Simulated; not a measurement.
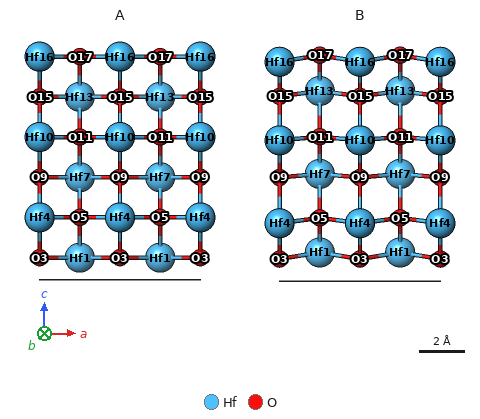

Two geometries of a slab of composition HfO$_{2}$ (cut from the Fm-3m phase), drawn at one scale. One is the start of a relaxation, the other its converged end. The picture is a ball-and-stick view of the 2 × 1 repeat of the cell, outlined in the plane, without the vacuum (origin shifted), seen along the b axis.

All numbers below come from DFT PBE, scalar-relativistic, plane waves, PAW. Set-up: plane-wave cutoff 420 eV; k-point mesh 7 × 5 × 1; occupations gaussian; smearing width 0.05 eV; no spin polarisation; dipole correction; atoms relaxed in a fixed cell; force threshold 0.02 eV/Å; at most 60 steps.

Question: Which one is relaxed?

Answer: Structure B is the relaxed one. The slab is the (1 1 0) face of HfO2. The energy falls by 1.754 eV per cell of the calculation in 5 geometry steps. The largest force component goes from 4.2 to 0.018 eV/Å. The largest moves relative to the structure's centre, 0.26 Å, are those of Hf atoms. By element the largest moves are Hf 0.26 Å, O 0.08 Å. The cell doesn't change. Among the contacts that change: Hf–Hf 3.605 → 3.385 Å, Hf–O 2.207 → 2.421 Å, Hf–O 2.207 → 2.019 Å, Hf–O 2.207 → 2.358 Å. Bond angles that change, for instance: O–Hf–O 180.0° → 164.6°, O–Hf–O 70.5° → 79.7°, O–Hf–O 109.5° → 117.3°.

Cost: the PBE relaxation behind this (18 atoms in its input) took 4.4 min of wall time on 4 threads of Arm Neoverse V2, with a peak memory of 1.6 GiB. Launch command: `dft run input.yaml --threads 4 --pin off --max-ram 9216MiB --backend cpu --events-out ev --progress --plain --runs-dir out`. The host was shared, and the program was a development build.
